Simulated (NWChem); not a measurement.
Run report: C2H6Si, single-point calculation

C2H6Si, computed with SVWN5/6-311+G**, RKS (NWChem 7.3.0).

A bond length was changed on purpose from its optimised value.

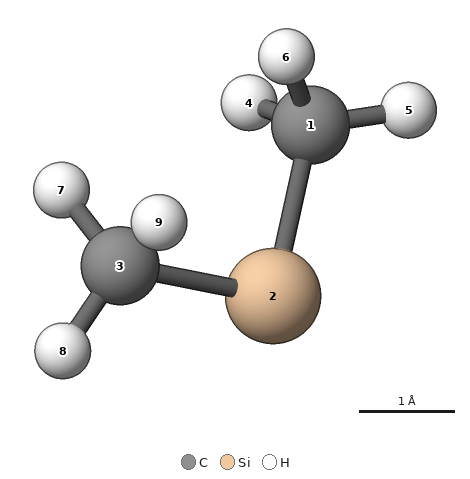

**Figure 1.** The structure as given in the input (ball-and-stick view, seen at a tilt; atoms are numbered from 1 in the order of the input). Sticks are drawn by distance; a stretched bond gets none, so the picture shows separate pieces.

## Summary

```tsv
quantity	value
outcome	converged
total energy	−367.337235 hartree
basis functions	110
HOMO	−5.07 eV
LUMO	−3.18 eV
dipole moment	1.40 D
hardware	1 thread of Intel Xeon (Granite Rapids), 16 GiB of memory available, shared host
wall time	14 s
peak memory	0.12 GiB
```

## Input
```python
from ase import Atoms
from ase.calculators.nwchem import NWChem

atoms = Atoms(['C', 'Si', 'C', 'H', 'H', 'H', 'H', 'H', 'H'], positions=[
    [-0.655451, 0.845610, -1.033597],
    [0.768749, -0.401390, -1.141097],
    [0.473849, -1.271090, 0.517703],
    [-1.558751, 0.278710, -1.310497],
    [-0.567751, 1.673310, -1.739297],
    [-0.831551, 1.235010, -0.025697],
    [-0.583651, -1.394690, 0.772703],
    [0.989849, -2.228290, 0.609003],
    [1.028800, -0.397000, 1.507100],
])

calc = NWChem(
    label='m1',
    theory='dft',
    memory='2200 mb',
    basis='6-311+G**',
    basispar='spherical bse',
    dft={'xc': 'slater vwn_5', 'mult': '1', 'grid': 'fine', 'convergence': 'energy 1e-08', 'iterations': '100', 'mulliken': None},
    task='energy',
)
atoms.calc = calc

e = atoms.get_potential_energy()
print(f"E = {e:.6f} eV")
print("dipole (e A):", atoms.get_dipole_moment().round(4))
```

## File m1.nwi
```
title "m1"

permanent_dir m1

scratch_dir m1

start m1

geometry units angstrom nocenter noautosym noautoz
  C  -6.5545100000000001e-01 8.4560999999999997e-01 -1.0335970000000001e+00
  Si 7.6874900000000002e-01 -4.0139000000000002e-01 -1.1410970000000000e+00
  C  4.7384900000000002e-01 -1.2710900000000001e+00 5.1770300000000002e-01
  H  -1.5587510000000000e+00 2.7871000000000001e-01 -1.3104970000000000e+00
  H  -5.6775100000000001e-01 1.6733100000000001e+00 -1.7392970000000001e+00
  H  -8.3155100000000004e-01 1.2350099999999999e+00 -2.5697000000000001e-02
  H  -5.8365100000000003e-01 -1.3946900000000000e+00 7.7270300000000003e-01
  H  9.8984899999999998e-01 -2.2282899999999999e+00 6.0900299999999996e-01
  H  1.0287999999999999e+00 -3.9700000000000002e-01 1.5071000000000001e+00
end

memory 2200 mb

basis spherical bse noprint
   * library 6-311+G**
end

dft
  xc slater vwn_5
  mult 1
  grid fine
  convergence energy 1e-08
  iterations 100
  mulliken
end

task dft energy
```

Run as:
```bash
export ASE_NWCHEM_COMMAND="nwchem PREFIX.nwi > PREFIX.nwo"
python run.py
```

## What the program printed
```
E = -9995.755293 eV
dipole (e A): [-0.2127  0.0335  0.1973]
```

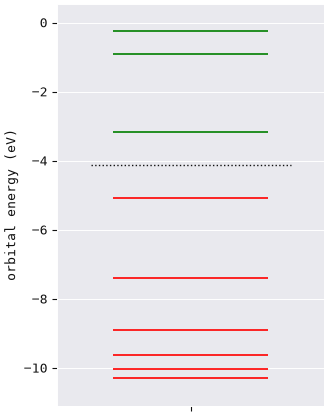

**Figure 2.** Orbital energies near the frontier; the dotted line parts filled from empty levels, and levels within 0.02 eV of each other stand side by side. Highest filled −5.07 eV, lowest empty −3.18 eV, 1.89 eV apart.

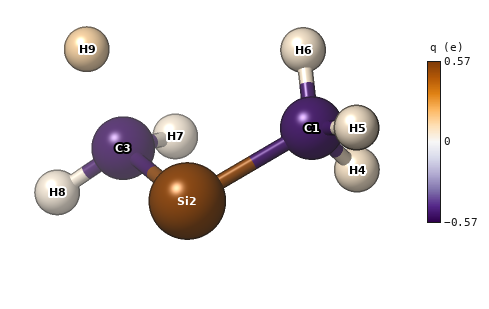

**Figure 3.** Löwdin charges, as the colour of each atom (ball-and-stick view, seen at a tilt; atoms are numbered from 1 in the order of the input). By element: C −0.54 to −0.52, Si +0.54 and H +0.06 to +0.16 e.
